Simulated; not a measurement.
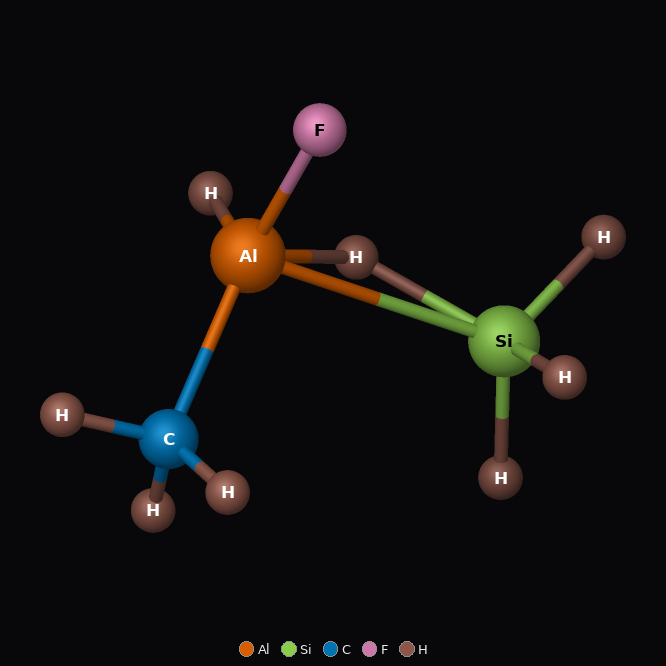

The structure as it stands in the input.

The calculation was set up as follows.

```yaml
crystal:
  periodic: [false, false, false]
  atoms:
    - {symbol: Al, position_ang: [-1.104124, 0.318088, 0.067599]}
    - {symbol: Si, position_ang: [1.442047, 0.048239, 1.240301]}
    - {symbol: C, position_ang: [-0.808191, -0.408187, -1.746077]}
    - {symbol: F, position_ang: [-2.001325, -0.516206, 1.279468]}
    - {symbol: H, position_ang: [0.209428, 0.996251, 0.875750]}
    - {symbol: H, position_ang: [-0.966095, 1.770701, 0.377666]}
    - {symbol: H, position_ang: [2.624818, 0.330943, 0.364957]}
    - {symbol: H, position_ang: [1.714156, 0.462527, 2.644104]}
    - {symbol: H, position_ang: [1.242343, -1.481291, 1.249386]}
    - {symbol: H, position_ang: [-0.579905, -1.447292, -1.804046]}
    - {symbol: H, position_ang: [-1.746280, -0.245070, -2.300031]}
    - {symbol: H, position_ang: [-0.026971, 0.171196, -2.249077]}
basis:
  gaussian: {orbitals: def2-TZVP}
hamiltonian: {xc: pbe0, dispersion: d4}
relax: {f_tol: 0.005, max_steps: 200}
```

Command:

```sh
dft run in.yaml --threads 4 --pin off --events-out ev --progress --plain --max-ram 9574MiB
```

Result (its end):

```
1235 factors; their error is unknown
mean field -18352.08574548 eV, -674.4267116557 hartree, gradient 1.8e-5 eV, S^2 0.000000; 1 other end points of the search recorded, 0 dependent functions left out
the calculation of the forces begins
reference -18352.08578469 eV, -674.4267130970 hartree; 25, 25 occupied and 159, 159 virtual orbitals, 1235 factors
Total energy: -18352.26505281 eV, -674.4333010788 hartree
Atom 0 at    -1.175945     0.490084    -0.014937 Å, force    -0.000649     0.001653    -0.000341 eV/Å
Atom 1 at     1.614671    -0.062783     1.362372 Å, force    -0.000252     0.002038    -0.000466 eV/Å
Atom 2 at    -1.027824    -0.334348    -1.768451 Å, force     0.000730    -0.000102    -0.000286 eV/Å
Atom 3 at    -1.332170    -0.516346     1.309273 Å, force    -0.000149    -0.001225     0.000138 eV/Å
Atom 4 at     0.842431     0.712325     0.319285 Å, force     0.000805    -0.001354     0.001156 eV/Å
Atom 5 at    -1.494694     2.017208     0.250674 Å, force     0.000431     0.000006    -0.000265 eV/Å
Atom 6 at     3.022759     0.350336     1.144031 Å, force     0.000158     0.000229    -0.000267 eV/Å
Atom 7 at     1.137136     0.348008     2.697355 Å, force    -0.000123    -0.000240     0.000265 eV/Å
Atom 8 at     1.438796    -1.504736     1.095723 Å, force    -0.000221    -0.000745    -0.000249 eV/Å
Atom 9 at    -0.539522    -1.311285    -1.724331 Å, force    -0.000311     0.000522    -0.000153 eV/Å
Atom 10 at    -2.019449    -0.486256    -2.208104 Å, force     0.000258    -0.000024     0.000221 eV/Å
Atom 11 at    -0.466287     0.297692    -2.462891 Å, force    -0.000677    -0.000757     0.000246 eV/Å
Dipole moment:     0.382122     0.004809    -0.130340 e Å
```

The PBE0-D4/def2-TZVP run behind this (12 atoms in its input) took 74 s on 4 threads of Arm Neoverse V1. The host was shared, so the time is rough. The program was a development build.
